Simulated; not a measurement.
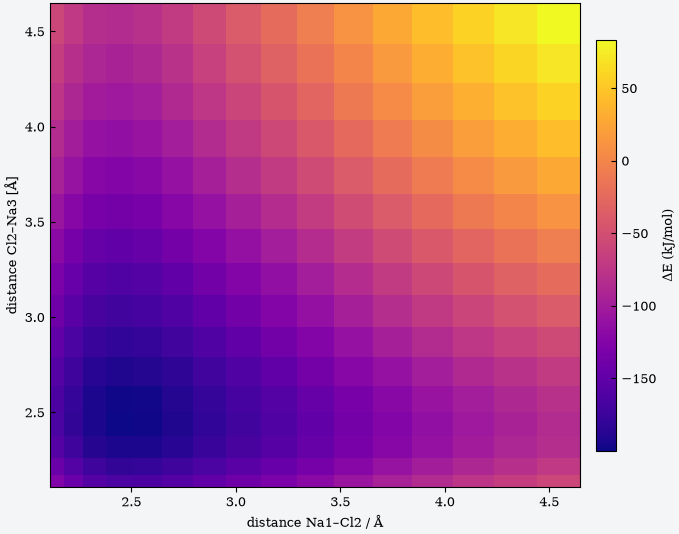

Energy landscape of the system Na⁺ + ClNa. First axis: distance Na1–Cl2. Second axis: distance Cl2–Na3. Nothing is relaxed (the angle Na1–Cl2–Na3 is fixed at 180 degrees). The scan uses a 16 × 16 grid; 136 points were computed and 120 follow by symmetry. All energies are given in kJ/mol relative to Na with charge +1 far from the relaxed ClNa (each part in its own basis). The D4 coefficients can switch as the alkali atoms part, which puts small steps into the map. Theory: RKS B3LYP-D4/def2-TZVPD.

In the figure: one coloured cell a grid point. 

Question: Where are the lowest and the highest points?

Answer: The lowest grid point is at distance Na1–Cl2 = 2.440 Å, distance Cl2–Na3 = 2.440 Å, −200 kJ/mol from Na with charge +1 far from the relaxed ClNa (each part in its own basis). The highest grid point, distance Na1–Cl2 = 4.544 Å, distance Cl2–Na3 = 4.544 Å, lies 283 kJ/mol above the lowest.

Each point was launched as `dft run input.yaml --threads 1 --pin off --max-ram 2560MiB --backend cpu --events-out ev --progress --plain --runs-dir out`. Time for the 136 points that were run: 9.4 min on 1 thread of Arm Neoverse V2, with other jobs on the host.
